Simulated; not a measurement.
**SiPN (singlet): trial inputs and their diagnosis at a displaced geometry (v1)**

1 input is run for SiPN (singlet) as typed; the log has to tell whether the result can be used and what must change.

The runs use an electronic-structure code, Gaussian basis; the settings change from run to run.

25 further runs of the same task are left out: 8 for a known fault of the program, 8 that didn't finish, 9 set aside as unsound or not needed.

**1. The system**

The geometry is a PBE0/def2-TZVP stationary point (not a proven minimum) with its atoms shifted at random (size 0.040 Å).

3 atoms, charge 0, spin multiplicity 1.

Atoms are counted from 1 here; the program's logs count them from 0.

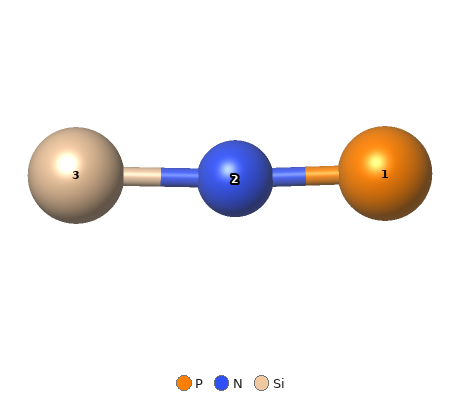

The structure; phosphorus orange, nitrogen blue, silicon light orange; atoms are numbered from 1 in the order of the file.

**2. Try 1**

Input file in.yaml:

```yaml
crystal:
  periodic: [false, false, false]
  atoms:
    - {symbol: P, position_ang: [-0.015433, -0.009008, 1.609840]}
    - {symbol: N, position_ang: [-0.016266, -0.025151, 0.032387]}
    - {symbol: Si, position_ang: [0.031698, 0.034159, -1.642227]}
basis:
  gaussian: {orbitals: cc-pVDZ}
magnetization: {spin_polarized: false}
correlation: {method: fic_mrcisd_q, electrons: outside_noble_gas}
accuracy: high
```

The run is started by

```console
dft run in.yaml --threads 1 --pin off --events-out ev --progress --plain --max-ram 2393MiB
```

The program printed:

```text
Error: this correlation method needs an active space: name one as the reference
```

Wall time 0.03 s (1 thread of Intel Xeon 6975P-C, shared host).

Diagnosis: The run was refused. This method needs an active space and has none. Fix: add an active_space block.

**3. Summary**

```csv
try,level,ended,cause,time
1,'fic_mrcisd_q'/cc-pVDZ,refused,this method needs an active space and has none,0.03 s
```

1 refused.
